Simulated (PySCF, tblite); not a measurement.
**C₅H₁₀OSeSi: geometry, infrared bands and NMR shifts**

Aim: predict the infrared bands and NMR shifts of C₅H₁₀OSeSi (`CC(=O)[C@]1(C)C[SiH2][Se]1`).

The runs use tblite 0.8.0 and PySCF 2.14.0, with density-fitted response routines of our own; the level of theory stands in each step. All values are computed, except where a source is named. Atoms are numbered from 0 throughout.

**1. The molecule as given**

18 atoms, charge 0, multiplicity 1; geometry from: force field or distance geometry start.

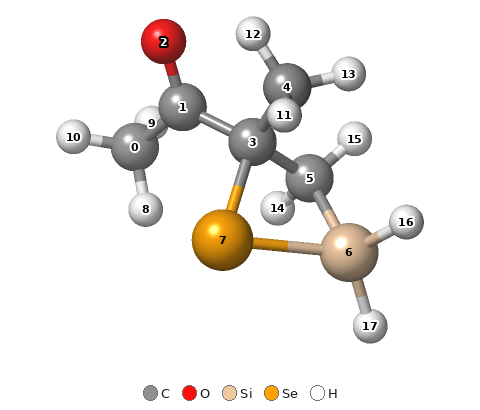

As it starts; carbon grey, oxygen red, silicon light orange, selenium orange, hydrogen white, atoms numbered.

**2. Optimising the geometry with GFN2-xTB**

What the job is given:

```
{"job": {"kind": "relax", "xc": "GFN2-xTB", "basis": "xTB"}, "charge": 0, "multiplicity": 1}
C      2.348200     0.685200    -0.059500
C      1.429300    -0.480100    -0.208800
O      1.887800    -1.639000    -0.319700
C     -0.038700    -0.344900    -0.208100
C     -0.690700    -1.719300    -0.351400
C     -0.621000     0.744100    -1.070600
Si    -2.156300     1.055600    -0.048900
Se    -0.583800     0.466600     1.504600
H      1.799600     1.503900     0.421300
H      2.704700     0.960800    -1.072500
H      3.167600     0.386200     0.610400
H     -1.271900    -1.941200     0.565700
H      0.079800    -2.495200    -0.446300
H     -1.374800    -1.744500    -1.228000
H      0.037400     1.654100    -1.034300
H     -0.875100     0.418400    -2.078600
H     -3.229600     0.074400    -0.263300
H     -2.621300     2.421200     0.011900
```

Launch:

```console
OMP_NUM_THREADS=1 python probes_run.py task.json out
```

The driver reads the jobs from task.json and runs them one after another.

The program printed:

```text
step      E/eV     max force
  0    -673.58148    3.684
  1    -673.71802    3.950
  2    -673.84785    0.821
  3    -673.91635    0.640
  4    -673.96482    0.576
  5    -673.97629    0.298
  6    -673.98715    0.303
  7    -673.99598    0.430
  8    -674.00454    0.301
  9    -674.01068    0.244
 10    -674.01678    0.212
 11    -674.02295    0.330
 12    -674.02810    0.259
 13    -674.03139    0.150
 14    -674.03386    0.119
 15    -674.03662    0.209
 16    -674.03978    0.224
 17    -674.04288    0.127
 18    -674.04564    0.138
 19    -674.04811    0.161
 20    -674.05054    0.164
 21    -674.05327    0.130
 22    -674.05646    0.166
 23    -674.06023    0.201
 24    -674.06452    0.274
 25    -674.06900    0.235
 26    -674.07334    0.169
 27    -674.07742    0.165
 28    -674.08115    0.204
 29    -674.08436    0.223
 30    -674.08687    0.145
 31    -674.08880    0.114
 32    -674.09051    0.150
 33    -674.09242    0.144
 34    -674.09456    0.122
 35    -674.09658    0.099
 36    -674.09818    0.115
 37    -674.09946    0.106
 38    -674.10077    0.105
 39    -674.10238    0.100
 40    -674.10414    0.139
 41    -674.10545    0.124
 42    -674.10616    0.066
 43    -674.10664    0.045
 44    -674.10720    0.082
 45    -674.10794    0.119
 46    -674.10866    0.116
 47    -674.10913    0.054
 48    -674.10957    0.063
 49    -674.11003    0.053
 50    -674.11064    0.083
 51    -674.11106    0.066
 52    -674.11138    0.032
 53    -674.11159    0.032
 54    -674.11183    0.048
 55    -674.11210    0.053
 56    -674.11234    0.038
 57    -674.11254    0.028
 58    -674.11276    0.041
 59    -674.11306    0.064
 60    -674.11349    0.075
 61    -674.11407    0.071
 62    -674.11488    0.081
 63    -674.11502    0.211
 64    -674.11729    0.120
 65    -674.11946    0.140
 66    -674.12047    0.417
 67    -674.12755    0.178
 68    -674.13259    0.204
 69    -674.12839    0.491
 70    -674.14025    0.178
 71    -674.14498    0.152
 72    -674.15244    0.480
 73    -674.16338    0.145
 74    -674.16948    0.135
 75    -674.17778    0.247
 76    -674.18216    0.133
 77    -674.18743    0.122
 78    -674.19337    0.179
 79    -674.19693    0.157
 80    -674.20086    0.159
 81    -674.20618    0.113
 82    -674.20931    0.160
 83    -674.21258    0.151
 84    -674.21551    0.159
 85    -674.21830    0.196
 86    -674.22125    0.135
 87    -674.22365    0.087
 88    -674.22616    0.102
 89    -674.22838    0.120
 90    -674.23145    0.083
 91    -674.23354    0.078
 92    -674.23492    0.076
 93    -674.23591    0.074
 94    -674.23698    0.115
 95    -674.23818    0.073
 96    -674.23939    0.069
 97    -674.24030    0.075
 98    -674.24113    0.072
 99    -674.24225    0.067
100    -674.24312    0.101
101    -674.24385    0.097
102    -674.24444    0.062
103    -674.24501    0.061
104    -674.24563    0.059
105    -674.24630    0.093
106    -674.24691    0.062
107    -674.24733    0.048
108    -674.24763    0.049
109    -674.24788    0.046
110    -674.24809    0.039
111    -674.24820    0.026
112    -674.24826    0.016
113    -674.24831    0.023
114    -674.24837    0.022
115    -674.24843    0.018
116    -674.24850    0.021
117    -674.24856    0.020
118    -674.24861    0.020
119    -674.24866    0.016
120    -674.24870    0.016
121    -674.24875    0.021
122    -674.24881    0.030
123    -674.24890    0.030
124    -674.24899    0.023
125    -674.24905    0.022
126    -674.24911    0.017
127    -674.24917    0.022
128    -674.24923    0.022
129    -674.24929    0.017
130    -674.24934    0.016
131    -674.24939    0.023
132    -674.24946    0.027
133    -674.24953    0.020
134    -674.24960    0.016
135    -674.24965    0.021
136    -674.24968    0.026
137    -674.24971    0.022
138    -674.24973    0.010
139    -674.24975    0.009
```

Hardware: 1 thread of Arm Neoverse V2, shared host.

Relaxation path: (not every step is listed)

```tsv
step	energy from step 0 (eV)	largest force (eV/Å)
0	0.0000	3.6845
1	-0.1365	3.9501
2	-0.2664	0.8214
3	-0.3349	0.6397
4	-0.3833	0.5763
5	-0.3948	0.2976
6	-0.4057	0.3030
7	-0.4145	0.4299
8	-0.4231	0.3011
20	-0.4691	0.1644
32	-0.5090	0.1499
44	-0.5257	0.0820
56	-0.5309	0.0378
68	-0.5511	0.2039
80	-0.6194	0.1585
92	-0.6534	0.0763
104	-0.6641	0.0590
116	-0.6670	0.0210
128	-0.6677	0.0219
134	-0.6681	0.0164
135	-0.6682	0.0205
136	-0.6682	0.0264
137	-0.6682	0.0220
138	-0.6682	0.0104
139	-0.6683	0.0094
```

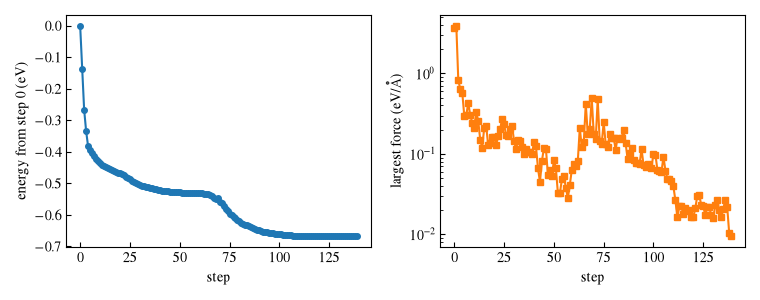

Energy and force, step by step.

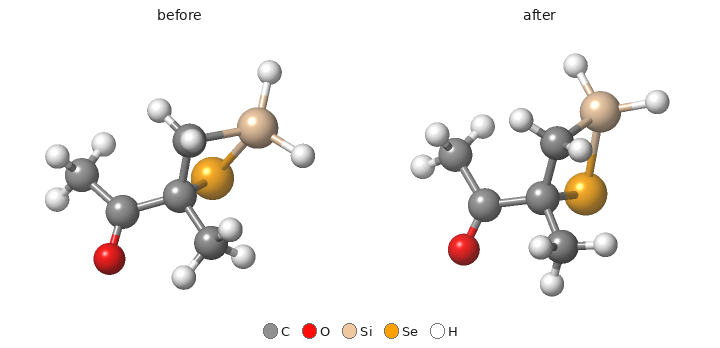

The geometry before (left) and after (right).

Distances of close pairs at the start and the end, largest changes first:

```tsv
bond	before (Å)	after (Å)	change (Å)
C3–Se7	1.972	2.068	+0.096
C1–O2	1.251	1.207	-0.044
C1–C3	1.474	1.511	+0.037
C5–H14	1.124	1.088	-0.036
C5–Si6	1.870	1.905	+0.035
C3–C5	1.506	1.537	+0.031
C4–H13	1.112	1.090	-0.022
C4–H11	1.108	1.088	-0.020
```

The end geometry stands in the next job.

**3. Infrared spectrum with GFN2-xTB**

What the job is given:

```
{"job": {"kind": "ir", "xc": "GFN2-xTB", "basis": "xTB"}, "charge": 0, "multiplicity": 1}
C      1.944842     0.940867    -0.077106
C      1.382056    -0.459459    -0.045287
O      2.084291    -1.421266     0.154174
C     -0.109471    -0.608945    -0.236361
C     -0.489128    -2.031948    -0.586840
C     -0.808645     0.445769    -1.109180
Si    -1.732427     1.441154     0.226669
Se    -0.837606    -0.131803     1.639597
H      1.259947     1.660376     0.363573
H      2.135572     1.222741    -1.112090
H      2.892101     0.951719     0.456338
H     -1.567154    -2.167987    -0.525059
H     -0.000177    -2.726182     0.094092
H     -0.159844    -2.258373    -1.601216
H     -0.103423     1.009690    -1.715677
H     -1.490118    -0.049056    -1.800405
H     -3.188622     1.397427     0.139806
H     -1.220955     2.791596     0.458556
```

The program printed:

```text
mode    cm-1     km/mol
  1      45.0      1.88
  2      66.8      1.95
  3     134.4      0.91
  4     160.6      0.83
  5     221.3      0.12
  6     233.5      0.47
  7     242.9      1.48
  8     302.9      3.18
  9     349.5      3.32
 10     367.0     31.16
 11     435.2      7.84
 12     441.0      0.46
 13     454.0     18.77
 14     457.3     10.33
 15     558.3     24.47
 16     595.0    300.81
 17     605.9     10.80
 18     724.4     65.44
 19     755.6    186.92
 20     766.7    128.59
 21     775.7     48.34
 22     933.9      3.64
 23     980.4     21.40
 24     993.1      6.32
 25    1030.1     18.64
 26    1050.5     17.73
 27    1124.0    101.46
 28    1175.7      1.19
 29    1215.1     17.71
 30    1247.3     65.72
 31    1366.5     35.85
 32    1398.9     14.11
 33    1441.2      8.76
 34    1461.7      2.99
 35    1468.9      7.09
 36    1476.5      5.00
 37    1479.0      1.88
 38    1734.6    317.58
 39    2254.5    268.75
 40    2283.4    243.26
 41    2991.2     15.26
 42    3001.9     22.28
 43    3007.8      2.39
 44    3013.0     12.35
 45    3022.7     21.14
 46    3033.0      3.78
 47    3036.0     16.59
 48    3051.5      9.55
```

Which atoms move in the most intense modes:

```tsv
cm⁻¹	km/mol	atoms
595	300.8	H17 41 %, H16 40 %
756	186.9	H17 39 %, H16 32 %, C5 17 %
767	128.6	C5 23 %, Si6 14 %, H15 13 %, H16 11 %
1124	101.5	C1 37 %, H10 15 %, C0 13 %, H14 10 %
1247	65.7	C3 39 %, H15 25 %, C1 17 %
1735	317.6	C1 61 %, O2 38 %
2254	268.8	H17 96 %
2283	243.3	H16 96 %
```

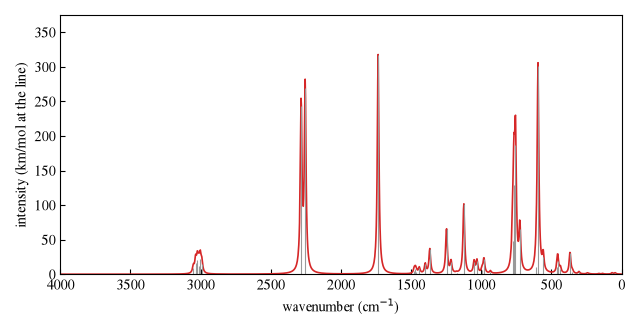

The infrared spectrum from these modes, unscaled. Lines are broadened to a width of 14 cm⁻¹ (Lorentzian).

**4. Shielding tensors: PBE0/pcSseg-1**

Settings changed since step 3:

```diff
@@ -1,2 +1,2 @@
-{"job": {"kind": "ir", "xc": "GFN2-xTB", "basis": "xTB"}, "charge": 0, "multiplicity": 1}
+{"job": {"kind": "nmr", "xc": "PBE0", "basis": "pcSseg-1"}, "charge": 0, "multiplicity": 1}
 C      1.944842     0.940867    -0.077106
```

Level: GIAO PBE0/pcSseg-1 NMR shielding, non-relativistic, gas phase.

The program printed:

```text
coarse grid: 69544 points
cycle   1  E = -2961.6597537409  dE = -6.605e-03  |g| = 1.052e+00  |ddm| = 4.070e+00
cycle   2  E = -2961.2298082157  dE =  4.299e-01  |g| = 1.732e+00  |ddm| = 3.085e+00
cycle   3  E = -2961.7887011882  dE = -5.589e-01  |g| = 3.767e-01  |ddm| = 2.667e+00
cycle   4  E = -2961.8137640381  dE = -2.506e-02  |g| = 9.155e-02  |ddm| = 3.803e-01
cycle   5  E = -2961.8154325725  dE = -1.669e-03  |g| = 3.597e-02  |ddm| = 1.205e-01
cycle   6  E = -2961.8157650147  dE = -3.324e-04  |g| = 1.232e-02  |ddm| = 5.203e-02
cycle   7  E = -2961.8158030240  dE = -3.801e-05  |g| = 2.900e-03  |ddm| = 1.445e-02
cycle   8  E = -2961.8158043458  dE = -1.322e-06  |g| = 6.157e-04  |ddm| = 3.407e-03
final grid: 145968 points
cycle   9  E = -2961.8158030799  dE =  7.737e-08  |g| = 1.107e-03  |ddm| = 3.129e-03
cycle  10  E = -2961.8158023843  dE =  6.956e-07  |g| = 2.230e-03  |ddm| = 2.734e-03
cycle  11  E = -2961.8158033091  dE = -9.248e-07  |g| = 1.594e-04  |ddm| = 1.943e-03
cycle  12  E = -2961.8158033146  dE = -5.530e-09  |g| = 1.284e-05  |ddm| = 1.673e-04
cycle  13  E = -2961.8158033146  dE = -3.547e-11  |g| = 5.868e-06  |ddm| = 2.280e-05
converged SCF energy = -2961.8158033146

GIAO shielding tensors (ppm)
atom      isotropic    diamagn.    paramagn.     s11        s22        s33       span
  0 C      159.424     252.744     -93.320    146.392    149.377    182.502     36.110
  1 C      -20.882     248.389    -269.272   -107.801    -48.681     93.834    201.635
  2 O     -297.333     398.372    -695.705   -867.698   -372.501    348.200   1215.898
  3 C      120.405     253.175    -132.769     99.835    117.617    143.763     43.928
  4 C      153.634     245.045     -91.411    136.004    146.640    178.258     42.255
  5 C      164.509     251.592     -87.083    139.832    153.572    200.123     60.292
  6 Si     396.999     879.269    -482.270    326.472    399.723    464.800    138.328
  7 Se    1573.230    3002.580   -1429.350    909.701   1220.232   2589.757   1680.056
  8 H       28.108      31.621      -3.513     23.692     29.280     31.351      7.659
  9 H       29.286      29.756      -0.470     25.265     28.402     34.191      8.926
 10 H       29.354      28.802       0.553     26.066     27.087     34.911      8.845
 11 H       29.630      30.856      -1.225     25.594     29.609     33.688      8.094
 12 H       29.200      30.951      -1.750     25.323     26.891     35.387     10.063
 13 H       30.463      30.278       0.184     26.392     27.191     37.805     11.412
 14 H       29.468      32.083      -2.615     25.130     28.049     35.226     10.096
 15 H       29.528      31.909      -2.381     25.546     28.057     34.982      9.435
 16 H       26.348      28.494      -2.146     22.404     24.339     32.301      9.897
 17 H       26.301      28.494      -2.194     22.498     24.717     31.688      9.190
```

Wall time 49 s (1 thread of Arm Neoverse V2, shared host); peak memory 1.1 GiB.

The references, computed at this level on geometries of the same kind, shield at (ppm): 1H TMS 31.72, 13C TMS 186.9, 29Si TMS 349.2, 17O H2O 336.1, 77Se Me2Se 1758. Their shielding less the atom's gives the shift. The references are single molecules in the gas phase, so shifts against H2O, NH3, PH3, H3PO4 or CFCl3 are not on the usual liquid scales and can be off by tens of ppm. Atoms listed in one row are averaged.

```tsv
atoms	environment	σ (ppm)	δ (ppm)
C1	ketone carbonyl carbon	-20.9	207.8
C3	fully substituted sp3 carbon bonded to Se, α to a carbonyl	120.4	66.5
C4	methyl carbon	153.6	33.3
C0	methyl carbon α to a carbonyl	159.4	27.5
C5	sp3 CH2 bonded to Si	164.5	22.4
H17	hydrogen on a silicon bonded to C, Se, in a 4-membered ring	26.30	5.42
H16	hydrogen on a silicon bonded to C, Se, in a 4-membered ring	26.35	5.37
H8, H9, H10	hydrogen on a methyl carbon α to a carbonyl	28.92	2.80
H14	hydrogen on an sp3 CH2 bonded to Si	29.47	2.25
H15	hydrogen on an sp3 CH2 bonded to Si	29.53	2.19
H11, H12, H13	hydrogen on a methyl carbon	29.76	1.95
O2	ketone oxygen	-297.3	633.4
Si6	silicon bonded to C, Se, 2 H, in a 4-membered ring	397.0	-47.8
Se7	selenium bonded to C, Si, in a 4-membered ring	1573	185
```

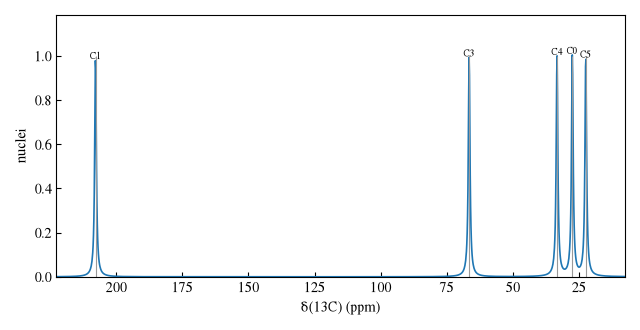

13C lines at the computed shifts, without couplings. Lines are broadened to a width of 0.74 ppm (Lorentzian).

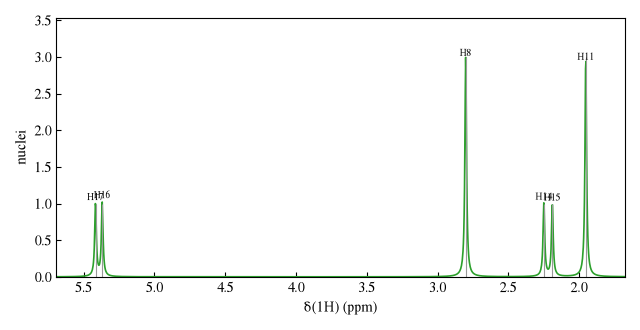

1H lines at the computed shifts, without couplings. Lines are broadened to a width of 0.01 ppm (Lorentzian).

The run also stored atomic charges by several schemes (e):

```tsv
atoms	Mulliken	IAO	Hirshfeld	ESP fit
C0	-0.25	-0.47	-0.13	-0.68
C1	0.33	0.38	0.15	0.66
O2	-0.35	-0.42	-0.23	-0.50
C3	-0.68	-0.05	0.02	0.19
C4	-0.08	-0.41	-0.13	-0.61
C5	-0.37	-0.55	-0.16	-0.58
Si6	0.63	0.65	0.31	0.53
Se7	-0.25	-0.15	-0.04	-0.23
```

ESP fit charges:

C0 -0.68; C1 0.66; O2 -0.50; C3 0.19; C4 -0.61; C5 -0.58; Si6 0.53; Se7 -0.23; H8 0.13; H9 0.20; H10 0.19; H11 0.15; H12 0.21; H13 0.17; H14 0.16; H15 0.20; H16 -0.10; H17 -0.10

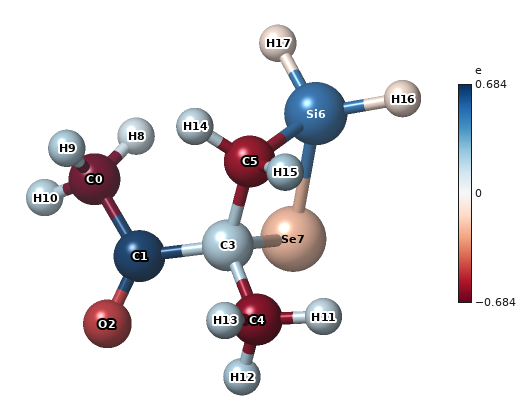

ESP fit charges, as colours on the atoms.

Mayer bond orders: C0–C1 1.02, C1–O2 2.03, C1–C3 0.83, C3–C4 1.02, C3–C5 0.92, C5–Si6 0.91, Si6–Se7 0.96, Se7–C3 1.02.

Ring of atoms C3, C5, Si6, Se7: NICS(0) -1.2, NICS(1) 0.2, NICS(1)zz 7.7 ppm (means of both faces).

**5. Results**

```
                                                              quantity                                   value
                             strongest single infrared mode (GFN2-xTB)                   1735 cm⁻¹, 318 km/mol
                                          zero-point energy (GFN2-xTB)                           84.3 kcal/mol
                                13C shifts against TMS (PBE0/pcSseg-1)       207.8, 66.5, 33.3, 27.5, 22.4 ppm
1H shifts against TMS (PBE0/pcSseg-1, means over atoms taken as alike)  5.42, 5.37, 2.80, 2.25, 2.19, 1.95 ppm
                                17O shifts against H2O (PBE0/pcSseg-1)                               633.4 ppm
                               29Si shifts against TMS (PBE0/pcSseg-1)                               -47.8 ppm
                             77Se shifts against Me2Se (PBE0/pcSseg-1)                                 185 ppm
```

What this shows: Relaxing lowered the energy by 0.668 eV in 139 steps; the close pair that moved most is C3–Se7, from 1.972 to 2.068 Å. All 48 modes are real, so the xTB geometry is a minimum. The strongest single mode, at 1735 cm⁻¹, moves mainly C1 and O2. GFN2-xTB is a fitted tight-binding method: band positions and strengths are rough. Its intensities can rank the bands wrongly. The most deshielded carbon is C1 (ketone carbonyl carbon), at 207.8 ppm: the double bond to the heteroatom, with no lone-pair donor beside it, deshields it most. At PBE0/pcSseg-1: The widest tensor belongs to Se7: span 1680 ppm, with a paramagnetic part of -1429 ppm. Spin-orbit coupling is left out, which matters for shieldings and couplings at and beside the heavy atoms.
